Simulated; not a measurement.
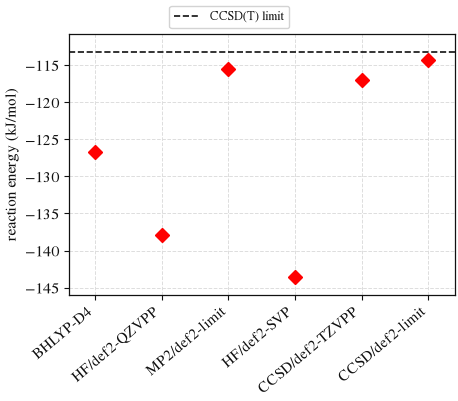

Electronic reaction energy of C₂H₆ClGaO (C[O][Ga]([CH3])[Cl]) + HCl (Cl) → CH₃Cl₂GaO (C[O][Ga]([Cl])[Cl]) + CH₄ (C) (SMILES in brackets) at several levels (functionals in def2-TZVPP unless a basis is named), isolated molecules at PBE0-D4 triple-zeta geometries, minima by their frequencies, no zero-point or thermal terms. The line is frozen-core CCSD(T) at the basis limit (MP2 extrapolated from triple and quadruple zeta, plus CCSD(T) less MP2 in a smaller set). The distance of HF/def2-SVP and CCSD/def2-TZVPP to the limit includes basis error.

> Which level comes closest to the line (CCSD(T) limit), and which misses most?

Closest CCSD/def2-limit (−114.3 kJ/mol), against −113.3 kJ/mol; farthest HF/def2-SVP (−143.5 kJ/mol).

> Give the values.

```
          level  kJ/mol  less CCSD(T) limit
       BHLYP-D4  −126.7               −13.4
  HF/def2-QZVPP  −137.9               −24.6
 MP2/def2-limit  −115.6                −2.3
    HF/def2-SVP  −143.5               −30.2
CCSD/def2-TZVPP  −117.0                −3.7
CCSD/def2-limit  −114.3                −1.0
  CCSD(T) limit  −113.3                 0.0
```

Known limits of this run: no scalar relativity up to krypton; outer-core shells are correlated without core-valence functions, which makes the correlated values less sure; one conformer of each flexible molecule.
